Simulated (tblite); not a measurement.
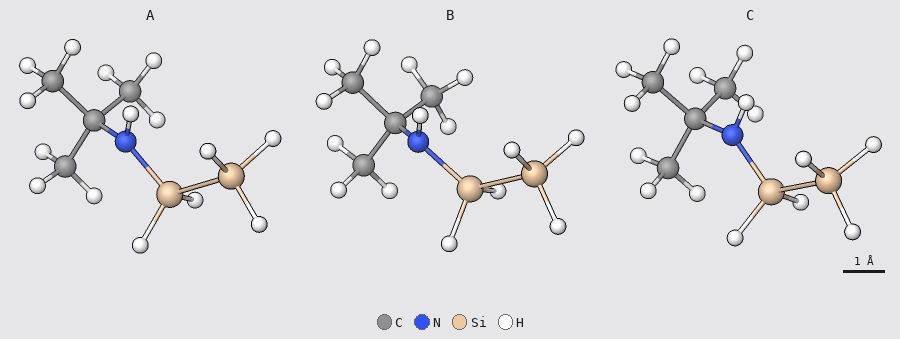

3 geometries from one relaxation of C₄H₁₅NSi₂, in shuffled order. Style: ball-and-stick. Shown from a free direction.

The calculation used tblite 0.8.0, GFN2-xTB geometry optimisation, gas phase. 

Question: Put them in the order of the run, from the start to the converged end.

Answer: B, A, C. They are steps 0, 42, 129, at +0.654 eV, +0.038 eV relative to the last. After 129 geometry steps the energy has fallen by 0.654 eV. The largest move after the best rigid fit is that of an H atom, 0.90 Å. By element the largest moves are H 0.90 Å, N 0.46 Å, C 0.33 Å, Si 0.27 Å. Among the contacts that change: C–C 1.488 → 1.535 Å, C–H 1.125 → 1.086 Å, N–Si 1.754 → 1.717 Å, Si–Si 2.262 → 2.297 Å. Bond angles that change, for instance: C–N–Si 117.8° → 128.2°, Si–Si–H 105.3° → 113.8°, C–N–H 117.8° → 110.0°. Among other motions, groups turn about N–Si by about 30°, C–C by about 30°, C–N by about 25°.

Run time: the GFN2-xTB geometry optimisation behind this (22 atoms in its input) took 1.2 s (wall time) on one thread of Arm Neoverse V1, with a peak memory of 0.18 GiB. The host was shared with other jobs.
